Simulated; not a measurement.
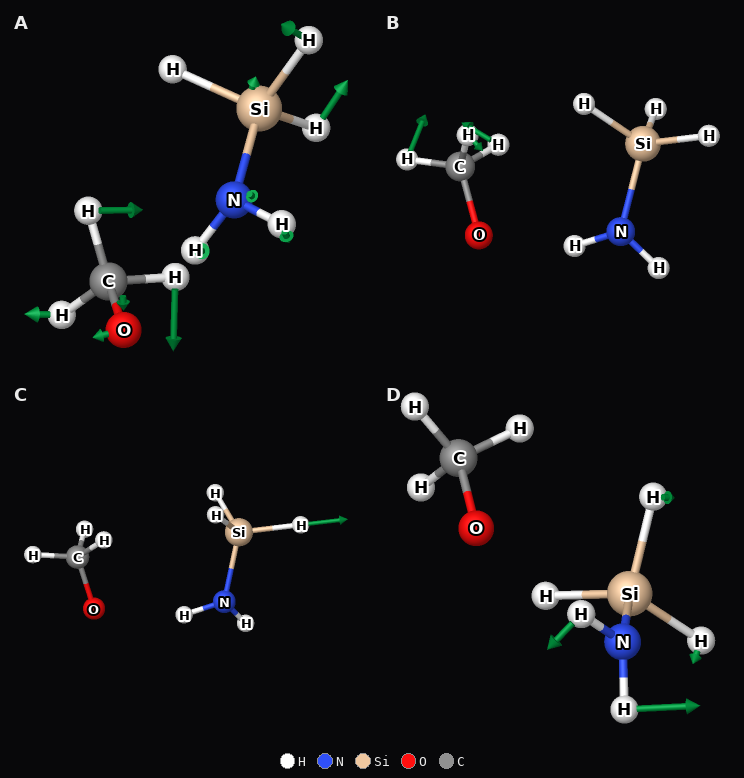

4 normal modes of one molecule or complex, as arrows. The species is neutral and a spin doublet. Harmonic vibrations computed with UKS PBE0-D4/def2-TZVP at a stationary point of the same level.

Match the panels to the wavenumbers 40 cm⁻¹, 247 cm⁻¹, 1365 cm⁻¹, 2228 cm⁻¹.

A: 40 cm⁻¹
B: 1365 cm⁻¹, H–C–H bending
C: 2228 cm⁻¹, Si–H stretching
D: 247 cm⁻¹

Cost: the PBE0-D4/def2-TZVP vibrational analysis behind this (12 atoms in its input) took 34 s of wall time on 8 threads of AMD EPYC 9R45. The host was shared, so the time is rough. The program was a development build.
